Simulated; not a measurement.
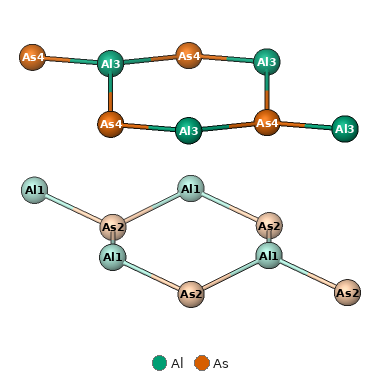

Two computed energy maps of cells of AlAs. The picture above is the structure of the first map (first grid point; the lower layer is drawn fainter).

Map 1

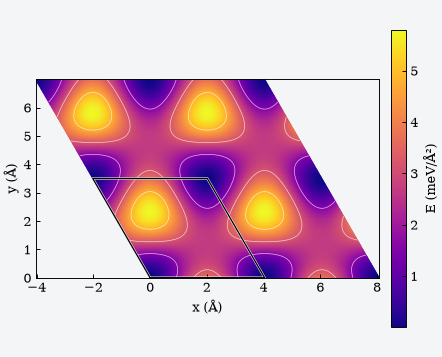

A bilayer of two AlAs sheets of the honeycomb type, the upper one turned by 180 degrees about the normal (4 atoms in the cell). The upper layer of a bilayer is slid over the lower one; relaxed at each slide: nothing; the origin of the map has As4 above Al1; the distance between the facing planes is held at 3.97 Å. Places are given modulo a cell vector. The map is drawn in real space over the plane of the slide. The scan uses a 9 × 9 grid; 19 points were computed and 62 follow by symmetry. Energies are in meV/Å², from the lowest grid point. At a held distance the lowest stacking need not be the one that binds best once the distance relaxes. The calculation used an electronic-structure code, DFT PBE+D3(BJ), scalar-relativistic, plane waves, PAW. Settings: cutoff 420 eV, k-mesh 9×9×1, gaussian smearing 0.05 eV, no spin polarisation.

Drawn: a smooth colour map with a few white contour lines, the outline of one cell of the 2 × 2 shown. Between grid points the surface is interpolated.

Map 2

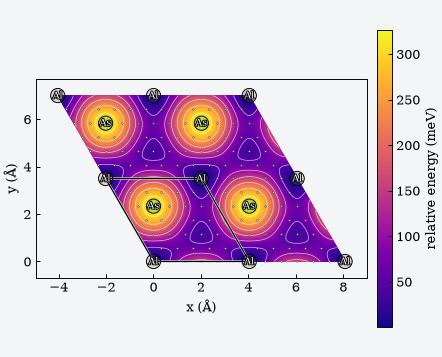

N₂ on a two-dimensional sheet of AlAs of the honeycomb type (8 atoms of substrate and one adsorbate in a 2 × 2 cell). N2 is moved over the surface cell at a fixed height above a rigid substrate; the origin of the map has the adsorbate above Al1; the height is held at 2.70 Å. Places are given modulo a cell vector. The map is drawn in real space over the plane of the surface. The grid has 6 × 6 points; 10 points were computed and 26 follow by symmetry. Places are given in fractions of the 1 × 1 surface cell. All energies are given in meV relative to the lowest grid point. At a fixed height the lowest place need not be the adsorption site. Level of theory: DFT PBE+D3(BJ), scalar-relativistic, plane waves, PAW. Settings: cutoff 420 eV, k-mesh 6×6×1, gaussian smearing 0.05 eV, no spin polarisation.

The picture shows a smooth colour map with a few white contour lines, dots at the grid points, labelled circles for the atoms of the top layer, the outline of one cell of the 2 × 2 shown. Between grid points the surface is interpolated.

Q: Summarise the maps one by one.

A: Map 1: The lowest grid point is at (0/9, 0/9) of the cell vectors. The highest grid point, (3/9, 6/9) of the cell vectors, lies 5.80 meV/Å² above the lowest. On the interpolated surface the easiest way out of the lowest well to its copy in the next cell or period passes a barrier of about 2.7 meV/Å². Facing atoms of the upper layer at the lowest point: As above Al; at the highest: As above As of a deeper plane.
Map 2: The lowest grid point is at the top site over a surface Al atom, (0/6, 0/6) of the cell vectors. There is a further well near a sixfold hollow (Al–Al–Al–As–As–As), (4/6, 2/6) of the cell vectors (35 meV above the lowest at that grid point). The highest grid point, the top site over a surface As atom, (2/6, 4/6) of the cell vectors, lies 327 meV above the lowest. On the interpolated surface the easiest way out of the lowest well to the well at a sixfold hollow (Al–Al–Al–As–As–As), (4/6, 2/6) of the cell vectors passes a barrier of about 64 meV.

PAW datasets: the set soft_1.

Of two timed runs behind this (inputs of 4 to 10 atoms), the shorter took 1.9 min of wall time and the longer 13 min, on one thread of AMD EPYC 9R45 (Zen 5) or Arm Neoverse V2. Launch command: `dft run input.yaml --threads 1 --pin off --max-ram 3072MiB --backend cpu --events-out ev --progress --plain --runs-dir out`. The hosts were shared, so the times are rough. The program was a development build.
